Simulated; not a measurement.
## Run report: AlNH4Cl2, nudged elastic band

- system: AlNH4Cl2
- method: RKS PBE-D4/6-31G*

It belongs to a series of runs on one base structure; here: band between the two ends. Figures and captions count atoms from 1; the log counts them from 0 in places.

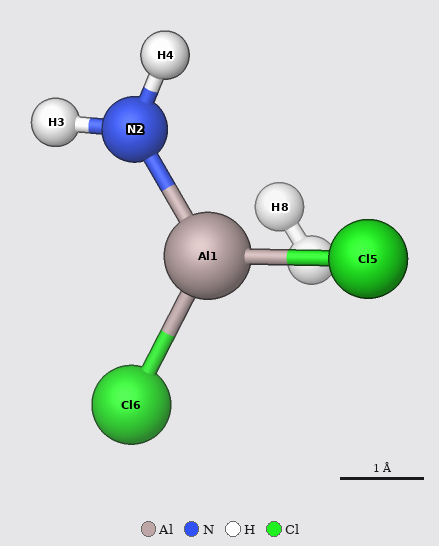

The input geometry (ball-and-stick view, seen at a tilt; atoms are numbered from 1 in the order of the input). Sticks mark near contacts.

## Results in brief

| quantity | value |
| --- | --- |
| outcome | converged |
| highest image above the start | 0.612 eV |
| highest image above the end | 1.531 eV |
| hardware | 1 thread of Arm Neoverse V1, 24 GiB of memory available, shared host |
| wall time | 2.2 min |
| peak memory | 0.12 GiB |

## Notes

Whether the highest image is a saddle point, and of what order, was not checked.

## The input
```yaml
crystal:
  periodic: [false, false, false]
  atoms:
    - { symbol: Al, position_ang: [-0.011245, -0.187389, 0.354388] }
    - { symbol: "N", position_ang: [0.052473, -0.489075, 2.097672] }
    - { symbol: H, position_ang: [-0.749225, -0.769004, 2.660436] }
    - { symbol: H, position_ang: [0.905341, -0.452942, 2.653641] }
    - { symbol: Cl, position_ang: [1.75064, 0.285073, -0.699794] }
    - { symbol: Cl, position_ang: [-1.828134, -0.402922, -0.690101] }
    - { symbol: H, position_ang: [-0.573219, 2.6093, 0.348634] }
    - { symbol: H, position_ang: [-0.512631, 2.405859, 1.071525] }
basis:
  gaussian: { orbitals: "6-31G*" }
hamiltonian:
  xc: pbe
  dispersion: d4
neb:
  order_check: false
  images: 5
  f_tol: 0.05
  max_iterations: 60
  final_atoms:
    - { symbol: Al, position_ang: [-0.17424028, 0.63620876, -0.03081605] }
    - { symbol: "N", position_ang: [-0.10171931, 0.28995996, 1.99708173] }
    - { symbol: H, position_ang: [-0.80318243, -0.41648093, 2.25827824] }
    - { symbol: H, position_ang: [0.82482172, -0.07551647, 2.25674053] }
    - { symbol: Cl, position_ang: [1.80522987, -0.04332798, -0.53908482] }
    - { symbol: Cl, position_ang: [-1.76812575, -0.72243595, -0.5315753] }
    - { symbol: H, position_ang: [-0.47050365, 2.19467102, -0.1682928] }
    - { symbol: H, position_ang: [-0.27828018, 1.13582159, 2.55406948] }
  initial_path:
    images:
      - { positions_ang: [[-0.011245, -0.187389, 0.354388], [0.052473, -0.489075, 2.097672], [-0.749225, -0.769004, 2.660436], [0.905341, -0.452942, 2.653641], [1.75064, 0.285073, -0.699794], [-1.828134, -0.402922, -0.690101], [-0.573219, 2.6093, 0.348634], [-0.512631, 2.405859, 1.071525]] }
      - { positions_ang: [[-0.00603812, -0.10760472, 0.23029654], [0.04008097, -0.34633194, 2.14820884], [-0.78358253, -0.6391841, 2.6963793], [0.89955774, -0.23356967, 2.69875303], [1.81029986, 0.24160425, -0.8460102], [-1.86262171, -0.24858708, -0.83491696], [-0.57368871, 2.30189456, 0.45025446], [-0.4900075, 2.0306787, 1.25343599]] }
      - { positions_ang: [[-0.00083124, -0.02782044, 0.10620509], [0.02768894, -0.20358888, 2.19874567], [-0.81794006, -0.5093642, 2.7323226], [0.89377448, -0.01419733, 2.74386507], [1.86995972, 0.1981355, -0.99222641], [-1.89710943, -0.09425217, -0.97973292], [-0.57415843, 1.99448912, 0.55187491], [-0.46738399, 1.6554984, 1.43534699]] }
      - { positions_ang: [[0.00437564, 0.05196384, -0.01788637], [0.01529692, -0.06084582, 2.24928251], [-0.85229759, -0.37954429, 2.76826589], [0.88799123, 0.205175, 2.7889771], [1.92961958, 0.15466675, -1.13844261], [-1.93159714, 0.06008275, -1.12454888], [-0.57462814, 1.68708368, 0.65349537], [-0.44476049, 1.2803181, 1.61725798]] }
      - { positions_ang: [[-0.055163, 0.24671215, -0.02219626], [-0.02370849, 0.05608944, 2.16521558], [-0.83592587, -0.39185651, 2.59827001], [0.86693472, 0.11161118, 2.61156491], [1.88815634, 0.08866851, -0.93865668], [-1.87710668, -0.20075682, -0.92689102], [-0.53991998, 1.85627946, 0.37956598], [-0.38926705, 1.2321526, 1.92952848]] }
      - { positions_ang: [[-0.11470164, 0.44146045, -0.02650616], [-0.0627139, 0.1730247, 2.08114866], [-0.81955415, -0.40416872, 2.42827413], [0.84587822, 0.01804735, 2.43415272], [1.84669311, 0.02267026, -0.73887075], [-1.82261622, -0.46159638, -0.72923316], [-0.50521181, 2.02547524, 0.10563659], [-0.33377361, 1.18398709, 2.24179898]] }
      - { positions_ang: [[-0.17424028, 0.63620876, -0.03081605], [-0.10171931, 0.28995996, 1.99708173], [-0.80318243, -0.41648093, 2.25827824], [0.82482172, -0.07551647, 2.25674053], [1.80522987, -0.04332798, -0.53908482], [-1.76812575, -0.72243595, -0.5315753], [-0.47050365, 2.19467102, -0.1682928], [-0.27828018, 1.13582159, 2.55406948]] }
```

Command:
```bash
dft run input.yaml --threads 1 --pin off --max-ram 2048MiB --backend cpu --events-out ev --progress --plain --runs-dir out
```

## Output
```
Engine: dft, aarch64-unknown-linux-gnu
Functional definition: PBE
  parameter kappa = 0.804
  parameter beta = 0.06672455060314922
  exchange = pbe_x(kappa = kappa, mu = beta*pi^2/3)
  correlation = pbe_c(beta = beta)
1022 factors; their error is unknown
mean field evaluation 1: about -33174.9317 eV, gradient 6.6e1 eV
mean field evaluation 2: about -33131.6910 eV, gradient 1.3e2 eV
mean field evaluation 4: about -33183.7290 eV, gradient 1.0e1 eV
mean field evaluation 8: about -33183.9877 eV, gradient 1.7e-1 eV
mean field evaluation 16: about -33183.9877 eV, gradient 3.6e-5 eV
mean field -33183.98774403 eV, -1219.4890566785 hartree, gradient 3.6e-5 eV, S^2 0.000000; 0 other end points of the search recorded, 0 dependent functions left out
the calculation of the forces begins
reference -33183.98778363 eV, -1219.4890581335 hartree; 29, 29 occupied and 51, 51 virtual orbitals, 1022 factors
1022 factors; their error is unknown
mean field evaluation 32: about -33184.9010 eV, gradient 3.5e-5 eV
mean field -33184.90100121 eV, -1219.5226182607 hartree, gradient 3.5e-5 eV, S^2 0.000000; 0 other end points of the search recorded, 0 dependent functions left out
[... from here on the field's lines of each further geometry are left out, up to the last ...]
NEB iter   1: max|band force component| = 3.379e0 eV/Å  barrier→ = 2.1158 eV  barrier← = 3.0346 eV  Δτ_max = 0.2000 Å  (181 SCF iters)
NEB iter   2: max|band force component| = 2.369e0 eV/Å  barrier→ = 0.9445 eV  barrier← = 1.8633 eV  Δτ_max = 0.2000 Å  (153 SCF iters)
NEB iter   3: max|band force component| = 1.806e0 eV/Å  barrier→ = 0.7274 eV  barrier← = 1.6462 eV  Δτ_max = 0.0804 Å  (136 SCF iters)
NEB iter   4: max|band force component| = 3.884e-1 eV/Å  barrier→ = 0.6274 eV  barrier← = 1.5462 eV  CI = image 3  Δτ_max = 0.0527 Å  (135 SCF iters)
NEB iter   5: max|band force component| = 2.172e-1 eV/Å  barrier→ = 0.6171 eV  barrier← = 1.5359 eV  CI = image 3  Δτ_max = 0.0381 Å  (131 SCF iters)
NEB iter   6: max|band force component| = 7.961e-2 eV/Å  barrier→ = 0.6135 eV  barrier← = 1.5323 eV  CI = image 3  Δτ_max = 0.0196 Å  (134 SCF iters)
NEB iter   7: max|band force component| = 7.277e-2 eV/Å  barrier→ = 0.6127 eV  barrier← = 1.5315 eV  CI = image 3  Δτ_max = 0.0221 Å  (135 SCF iters)
the calculation of the forces begins
reference -33184.78983088 eV, -1219.5185328264 hartree; 29, 29 occupied and 51, 51 virtual orbitals, 1022 factors
1022 factors; their error is unknown
mean field evaluation 448: about -33183.4026 eV, gradient 4.7e-1 eV
mean field -33183.37083490 eV, -1219.4663856860 hartree, gradient 1.1e-5 eV, S^2 0.000000; 1 other end points of the search recorded, 0 dependent functions left out
the calculation of the forces begins
reference -33183.37087513 eV, -1219.4663871643 hartree; 29, 29 occupied and 51, 51 virtual orbitals, 1022 factors
NEB iter   8: max|band force component| = 3.073e-2 eV/Å  barrier→ = 0.6120 eV  barrier← = 1.5308 eV  CI = image 3  Δτ_max = 0.0000 Å  (264 SCF iters)
```

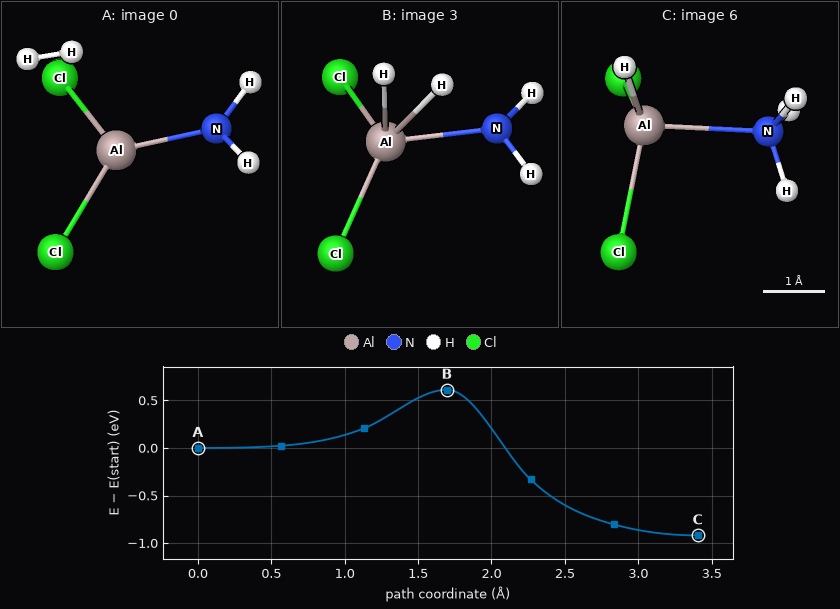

Images of the last band (counted from 0; ball-and-stick, seen at a tilt) above the energy along the path; the line is a cubic interpolation that uses the forces. The highest image is number 3, 0.612 eV above the start and 1.531 eV above the end (the climbing image); the end lies 0.919 eV below the start. The path is 3.40 Å long. The band converged in 8 iterations.

```
Total energy: -33183.55585529 eV, -1219.4731850599 hartree
Atom 0 at    -0.099129     0.269384     0.142494 Å, force    -0.005940     0.007772    -0.004080 eV/Å
Atom 1 at    -0.076580     0.043769     2.015269 Å, force     0.027631     0.021301    -0.009155 eV/Å
Atom 2 at    -0.848903    -0.410126     2.511877 Å, force    -0.001779    -0.005912     0.008219 eV/Å
Atom 3 at     0.805002    -0.112784     2.513444 Å, force    -0.009594    -0.014805     0.018675 eV/Å
Atom 4 at     1.785060     0.214403    -0.813101 Å, force     0.004883    -0.003952    -0.001882 eV/Å
Atom 5 at    -1.856444    -0.388013    -0.829820 Å, force    -0.003947     0.000867    -0.003874 eV/Å
Atom 6 at    -0.375389     1.966922     0.713462 Å, force    -0.008549     0.003422     0.001013 eV/Å
Atom 7 at    -0.299617     1.415345     1.542776 Å, force    -0.002705    -0.008692    -0.008915 eV/Å
Dipole moment:    -0.002278    -0.003876     0.816003 e Å
this run last wrote the band of iteration 8 to [file]
```

## The last band as extended XYZ (Å, eV, eV/Å)
```
8
Properties=species:S:1:pos:R:3:forces:R:3 image=0 energy=-33184.16784
Al   -0.0112   -0.1874    0.3544    0.0008  -0.0031  -0.0027
N     0.0525   -0.4891    2.0977    0.0001   0.0022   0.0027
H    -0.7492   -0.7690    2.6604    0.0005  -0.0017  -0.0001
H     0.9053   -0.4529    2.6536   -0.0001  -0.0011   0.0012
Cl    1.7506    0.2851   -0.6998    0.0003   0.0018   0.0001
Cl   -1.8281   -0.4029   -0.6901   -0.0023   0.0003  -0.0005
H    -0.5732    2.6093    0.3486    0.0006   0.0007  -0.0090
H    -0.5126    2.4059    1.0715    0.0001   0.0009   0.0084
8
Properties=species:S:1:pos:R:3:forces:R:3 image=1 energy=-33184.14399
Al   -0.0311   -0.1142    0.3059    0.0013  -0.0275   0.0122
N     0.0177   -0.3371    2.0642    0.0173  -0.0386   0.0032
H    -0.7832   -0.6109    2.6306    0.0004  -0.0259   0.0061
H     0.8691   -0.2828    2.6207    0.0052  -0.0282   0.0125
Cl    1.7405    0.2951   -0.7601   -0.0011  -0.0010   0.0090
Cl   -1.8338   -0.3958   -0.7491    0.0011  -0.0003   0.0081
H    -0.5034    2.4011    0.5094   -0.0123   0.0545  -0.0227
H    -0.4418    2.0435    1.1748   -0.0119   0.0669  -0.0284
8
Properties=species:S:1:pos:R:3:forces:R:3 image=2 energy=-33183.96080
Al   -0.0611    0.0365    0.2541    0.0310  -0.2438   0.1315
N    -0.0296   -0.1471    2.0354    0.0728  -0.2232   0.0184
H    -0.8160   -0.4952    2.5802    0.0052  -0.1089   0.0545
H     0.8372   -0.1662    2.5700    0.0168  -0.1067   0.0682
Cl    1.7495    0.2835   -0.8003   -0.0374   0.0622   0.0208
Cl   -1.8411   -0.3752   -0.8000    0.0108   0.0707   0.0154
H    -0.4352    2.1355    0.6473   -0.0412   0.2149  -0.0757
H    -0.3698    1.7271    1.3097   -0.0579   0.3348  -0.2331
8
Properties=species:S:1:pos:R:3:forces:R:3 image=3 energy=-33183.55581
Al   -0.0991    0.2694    0.1425   -0.0059   0.0078  -0.0041
N    -0.0766    0.0438    2.0153    0.0276   0.0213  -0.0092
H    -0.8489   -0.4101    2.5119   -0.0018  -0.0059   0.0082
H     0.8050   -0.1128    2.5134   -0.0096  -0.0148   0.0187
Cl    1.7851    0.2144   -0.8131    0.0049  -0.0040  -0.0019
Cl   -1.8564   -0.3880   -0.8298   -0.0039   0.0009  -0.0039
H    -0.3754    1.9669    0.7135   -0.0085   0.0034   0.0010
H    -0.2996    1.4153    1.5428   -0.0027  -0.0087  -0.0089
8
Properties=species:S:1:pos:R:3:forces:R:3 image=4 energy=-33184.49830
Al   -0.1272    0.4398    0.0177   -0.0920   0.5310  -0.3661
N    -0.0882    0.1432    2.0103   -0.0080   0.2260  -0.0368
H    -0.8537   -0.3432    2.4948   -0.0281   0.1223  -0.0896
H     0.7992   -0.0417    2.4958   -0.0161   0.0977  -0.0827
Cl    1.8095    0.1209   -0.7992    0.0633  -0.1861   0.0197
Cl   -1.8464   -0.5003   -0.8085    0.0071  -0.1869   0.0212
H    -0.3880    1.9924    0.4766   -0.0151   0.0855  -0.5683
H    -0.2712    1.1879    1.9089    0.0889  -0.6895   1.1026
8
Properties=species:S:1:pos:R:3:forces:R:3 image=5 energy=-33184.97181
Al   -0.1504    0.5476   -0.0293   -0.0180   0.1046  -0.0348
N    -0.0936    0.2198    2.0005   -0.0040   0.0315  -0.0198
H    -0.8293   -0.3769    2.4007    0.0119  -0.0449  -0.0810
H     0.8112   -0.0554    2.4042    0.0075  -0.0486  -0.0789
Cl    1.8059    0.0104   -0.7167   -0.0029  -0.0680   0.0570
Cl   -1.7946   -0.6442   -0.7116    0.0265  -0.0593   0.0550
H    -0.4317    2.1068    0.1692   -0.0197   0.0987  -0.2046
H    -0.2836    1.1908    2.2795   -0.0014  -0.0140   0.3071
8
Properties=species:S:1:pos:R:3:forces:R:3 image=6 energy=-33185.08664
Al   -0.1742    0.6362   -0.0308    0.0022  -0.0032  -0.0059
N    -0.1017    0.2900    1.9971    0.0089  -0.0199   0.0143
H    -0.8032   -0.4165    2.2583   -0.0082   0.0105  -0.0101
H     0.8248   -0.0755    2.2567    0.0003   0.0121  -0.0099
Cl    1.8052   -0.0433   -0.5391   -0.0032  -0.0008  -0.0004
Cl   -1.7681   -0.7224   -0.5316    0.0026  -0.0001   0.0011
H    -0.4705    2.1947   -0.1683    0.0001  -0.0017   0.0031
H    -0.2783    1.1358    2.5541   -0.0027   0.0031   0.0078
```
